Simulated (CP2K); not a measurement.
# LiH (SMILES [LiH]) at HF/STO-3G

What is the vertical singlet–triplet gap of LiH at HF/STO-3G? 

Program for the calculation: CP2K 2026.2.

3 further runs of the same task are left out: 1 that didn't finish, 2 set aside as unsound or not needed.

### Step 1. Starting point

LiH has 2 atoms, charge 0, and is taken as a singlet. SMILES: `[LiH]`. The bond length is the measured one.

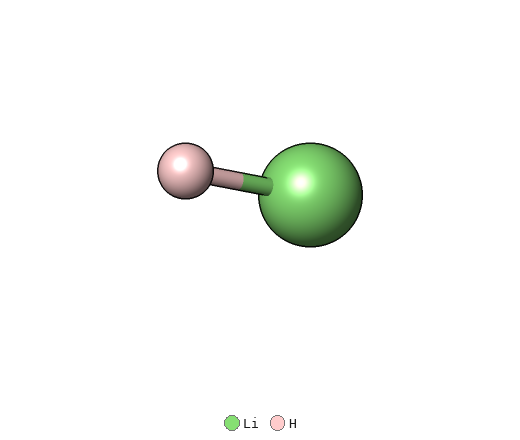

The structure, seen from a chosen angle (lithium green, hydrogen pink).

### Step 2. A single-point energy at HF/STO-3G

Contents of molecule.inp:

```
&GLOBAL
  PROJECT molecule
  RUN_TYPE ENERGY
  PRINT_LEVEL MEDIUM
&END GLOBAL
&FORCE_EVAL
  METHOD QUICKSTEP
  &DFT
    BASIS_SET_FILE_NAME ./sto_3g.basis
    POTENTIAL_FILE_NAME POTENTIAL
    &QS
      METHOD GAPW
      EPS_DEFAULT 1.0E-10
    &END QS
    &MGRID
      CUTOFF 280
      REL_CUTOFF 50
      NGRIDS 4
    &END MGRID
    &POISSON
      PERIODIC NONE
      POISSON_SOLVER MULTIPOLE
    &END POISSON
    &SCF
      SCF_GUESS ATOMIC
      EPS_SCF 1.0E-07
      MAX_SCF 150
      ADDED_MOS 5
      &DIAGONALIZATION
        ALGORITHM STANDARD
      &END DIAGONALIZATION
      &MIXING
        METHOD DIRECT_P_MIXING
        ALPHA 0.4
      &END MIXING
    &END SCF
    &XC
      &XC_FUNCTIONAL NONE
      &END XC_FUNCTIONAL
      # exact exchange
      &HF
        FRACTION 1
        &SCREENING
          EPS_SCHWARZ 1.0E-10
        &END SCREENING
        &MEMORY
          MAX_MEMORY 1050
        &END MEMORY
      &END HF
    &END XC
    &PRINT
      &MOMENTS
        PERIODIC F
        REFERENCE COM
        MAX_MOMENT 1
      &END MOMENTS
      &MO ON
        ENERGIES T
        OCCUPATION_NUMBERS T
        NDIGITS 6
        &EACH
          QS_SCF 0
        &END EACH
        ADD_LAST NUMERIC
      &END MO
      &LOWDIN ON
      &END LOWDIN
      &HIRSHFELD OFF
      &END HIRSHFELD
    &END PRINT
  &END DFT
  &SUBSYS
    # box in angstrom
    &CELL
      ABC 9.4 9.4 11
      PERIODIC NONE
    &END CELL
    &COORD
      Li     0.000000     0.000000     0.000000
      H      0.000000     0.000000     1.595700
    &END COORD
    &TOPOLOGY
      &CENTER_COORDINATES
      &END CENTER_COORDINATES
    &END TOPOLOGY
    &KIND Li
      BASIS_SET STO-3G
      POTENTIAL ALL
      LEBEDEV_GRID 194
      RADIAL_GRID 100
    &END KIND
    &KIND H
      BASIS_SET STO-3G
      POTENTIAL ALL
      LEBEDEV_GRID 194
      RADIAL_GRID 100
    &END KIND
  &END SUBSYS
&END FORCE_EVAL
```

Run with:

```bash
$ OMP_NUM_THREADS=1 cp2k.psmp -i molecule.inp > molecule.out 2>&1
```

Output:

```text
CP2K| version string:                                       CP2K version 2026.2
[...]
 GLOBAL| Method name                                                        CP2K
[...]
 GLOBAL| Run type                                                         ENERGY
[...]
 *** WARNING in qs_environment.F:2210 :: More added MOs requested than     ***
 *** available. The full set of unoccupied MOs will be used. Use           ***
 *** 'ADDED_MOS -1' to always use all available MOs and to get rid of this ***
[...]
 DFT| Spin restricted Kohn-Sham (RKS) calculation                            RKS
 DFT| Multiplicity                                                             1
[...]
 DFT| Charge                                                                   0
[...]
 QS| Method:                                                                GAPW
[...]
 QS| Density cutoff [a.u.]:                                                140.0
[...]
 QS| Relative density cutoff [a.u.]:                                        25.0
[...]
                             - Atoms:                                          2
[...]
                             - Spherical basis functions:                      6
[...]
 Number of electrons:                                                          4
[...]
     1 P_Mix/Diag. 0.40E+00    0.3     0.63206900        -7.5681865815 -7.57E+00
[...]
    12 DIIS/Diag.  0.19E-07    0.2     5.3666E-09        -7.8619950425 -7.23E-13
  *** SCF run converged in    12 steps ***
[...]
  Overlap energy of the core charge distribution:               0.00000000001547
  Self energy of the core charge distribution:                 -7.75760677378165
  Core Hamiltonian energy:                                      0.96058524504676
  Hartree energy:                                               3.30253151125501
  Exchange-correlation energy:                                  0.00000000000000
  Hartree-Fock Exchange energy:                                -2.17298153565658
[...]
                     Mulliken Population Analysis
 #  Atom  Element  Kind  Atomic population                           Net charge
       1     Li       1          3.015891                             -0.015891
       2     H        2          0.984109                              0.015891
 # Total charge                              4.000000                 -0.000000
[...]
  Dipole moment [Debye]
    X=  0.5599378E-10 Y=  0.5599243E-10 Z= -0.4858233E+01  Total=      4.8582328
 ENERGY| Total FORCE_EVAL ( QS ) energy [hartree]             -7.861995042485747
[...]
```

Wall time 3.6 s (1 thread of Arm Neoverse V1, shared host); peak memory 0.51 GiB.

### Step 3. The triplet, same level

Contents of molecule.xyz:

```xyz
2

Li     0.000000     0.000000     0.000000
H      0.000000     0.000000     1.595700
```

Contents of mol.inp:

```
&GLOBAL
  PROJECT_NAME mol
  RUN_TYPE ENERGY
  PRINT_LEVEL MEDIUM
&END GLOBAL

&FORCE_EVAL
  METHOD QS
  &DFT
    BASIS_SET_FILE_NAME ./sto_3g.basis
    POTENTIAL_FILE_NAME POTENTIAL
    MULTIPLICITY 3
    SPIN_POLARIZED T
    ! Quickstep
    &QS
      METHOD GAPW
      EPS_DEFAULT 1.0E-10
    &END QS
    ! real-space grids
    &MGRID
      CUTOFF 280
      REL_CUTOFF 50
      NGRIDS 4
    &END MGRID
    &POISSON
      PERIODIC NONE
      POISSON_SOLVER MULTIPOLE
    &END POISSON
    &SCF
      SCF_GUESS ATOMIC
      EPS_SCF 1.0E-06
      MAX_SCF 30
      &OT
        MINIMIZER DIIS
        PRECONDITIONER FULL_SINGLE_INVERSE
      &END OT
      &OUTER_SCF
        EPS_SCF 1.0E-06
        MAX_SCF 8
      &END OUTER_SCF
    &END SCF
    &XC
      &XC_FUNCTIONAL NONE
      &END XC_FUNCTIONAL
      ! exact exchange
      &HF
        FRACTION 1
        &SCREENING
          EPS_SCHWARZ 1.0E-10
        &END SCREENING
        &MEMORY
          MAX_MEMORY 1050
        &END MEMORY
      &END HF
    &END XC
    &PRINT
      &MOMENTS
        PERIODIC F
        REFERENCE COM
        MAX_MOMENT 1
      &END MOMENTS
      &MO_CUBES
        NLUMO 3
        NHOMO -1
        WRITE_CUBE F
      &END MO_CUBES
      &LOWDIN ON
      &END LOWDIN
      &HIRSHFELD OFF
      &END HIRSHFELD
      &MO_MOLDEN ON
        NDIGITS 8
        NLUMO 3
      &END MO_MOLDEN
    &END PRINT
  &END DFT
  ! structure
  &SUBSYS
    ! box in angstrom
    &CELL
      ABC 9.4 9.4 11
      PERIODIC NONE
    &END CELL
    &TOPOLOGY
      COORD_FILE_NAME molecule.xyz
      COORD_FILE_FORMAT XYZ
      &CENTER_COORDINATES
      &END CENTER_COORDINATES
    &END TOPOLOGY
    &KIND Li
      BASIS_SET STO-3G
      POTENTIAL ALL
      LEBEDEV_GRID 194
      RADIAL_GRID 100
    &END KIND
    &KIND H
      BASIS_SET STO-3G
      POTENTIAL ALL
      LEBEDEV_GRID 194
      RADIAL_GRID 100
    &END KIND
  &END SUBSYS
&END FORCE_EVAL
```

Run with:

```bash
$ OMP_NUM_THREADS=1 cp2k.psmp mol.inp > mol.out
```

Output:

```text
CP2K| version string:                                       CP2K version 2026.2
[...]
 GLOBAL| Method name                                                        CP2K
[...]
 GLOBAL| Run type                                                         ENERGY
[...]
 DFT| Spin unrestricted (spin-polarized) Kohn-Sham calculation               UKS
 DFT| Multiplicity                                                             3
[...]
 DFT| Charge                                                                   0
[...]
 QS| Method:                                                                GAPW
[...]
 QS| Density cutoff [a.u.]:                                                140.0
[...]
 QS| Relative density cutoff [a.u.]:                                        25.0
[...]
                             - Atoms:                                          2
[...]
                             - Spherical basis functions:                      6
[...]
 Number of electrons:                                                          3
[...]
     1 OT DIIS     0.80E-01    0.3     0.69096418        -6.2821723903 -6.28E+00
[...]
    23 OT DIIS     0.80E-01    0.4     0.00000033        -7.7665483801 -6.04E-11
  *** SCF run converged in    23 steps ***
[...]
  Overlap energy of the core charge distribution:               0.00000000001547
  Self energy of the core charge distribution:                 -7.75760677378165
  Core Hamiltonian energy:                                      1.04367827698059
  Hartree energy:                                               3.32422714632985
  Exchange-correlation energy:                                  0.00000000000000
  Hartree-Fock Exchange energy:                                -2.19166346235381
[...]
                     Mulliken Population Analysis
 #  Atom  Element  Kind  Atomic population (alpha,beta) Net charge  Spin moment
       1     Li       1         2.162205     1.000187    -0.162392     1.162018
       2     H        2         0.837795    -0.000187     0.162392     0.837982
 # Total charge and spin        3.000000     1.000000     0.000000     2.000000
[...]
  Dipole moment [Debye]
    X=  0.5865231E-09 Y=  0.5866572E-09 Z=  0.4040550E+01  Total=      4.0405504
[...]
 HOMO - LUMO gap [eV] :   63.541004
 ENERGY| Total FORCE_EVAL ( QS ) energy [hartree]             -7.766548380104770
[...]
```

Wall time 9.6 s (1 thread of Arm Neoverse V1, shared host); peak memory 0.53 GiB.

### Step 4. Results

Level: HF/STO-3G.

| quantity | value |
| --- | --- |
| singlet: total energy | -7.86200 Eh |
| singlet: dipole moment | 4.86 D |
| singlet: HOMO energy | -7.75 eV |
| singlet: LUMO energy | 2.17 eV |
| singlet: HOMO–LUMO gap | 9.92 eV |
| triplet: total energy | -7.76655 Eh |
| triplet: dipole moment | 4.04 D |
| triplet: HOMO energy (highest over α and β) | -4.14 eV |
| triplet: LUMO energy (lowest over α and β) | 0.14 eV |
| triplet: ⟨S²⟩ | 2.000 |
| vertical energy of the triplet above the singlet | 2.597 eV |

In words: At this shape the triplet lies 2.60 eV (251 kJ/mol) above the singlet. In a minimal basis such a difference can be off by several eV, whatever the method.
